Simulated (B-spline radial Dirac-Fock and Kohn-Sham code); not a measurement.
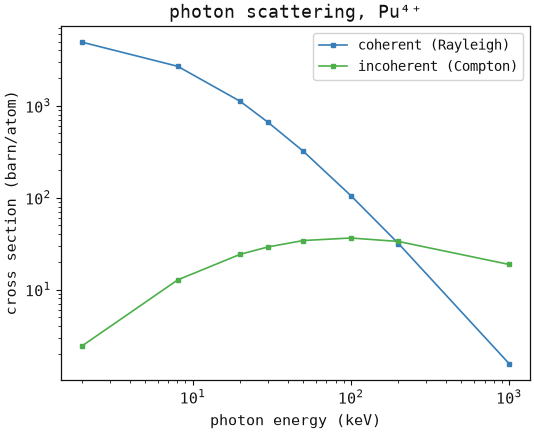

Coherent and incoherent photon scattering cross sections against photon energy, computed at the marked points and joined by straight lines. Species: Pu⁴⁺ ([Rn] 5f4). Method: Thomson × f² and Klein–Nishina × S on Dirac–Fock densities, without anomalous dispersion (computed with a B-spline radial code).

**What are the two cross sections at 8.048 keV?**

Coherent 2690 b, incoherent 12.7 b.

**Where does Compton scattering overtake Rayleigh scattering?**

Between 100 keV and 200 keV.
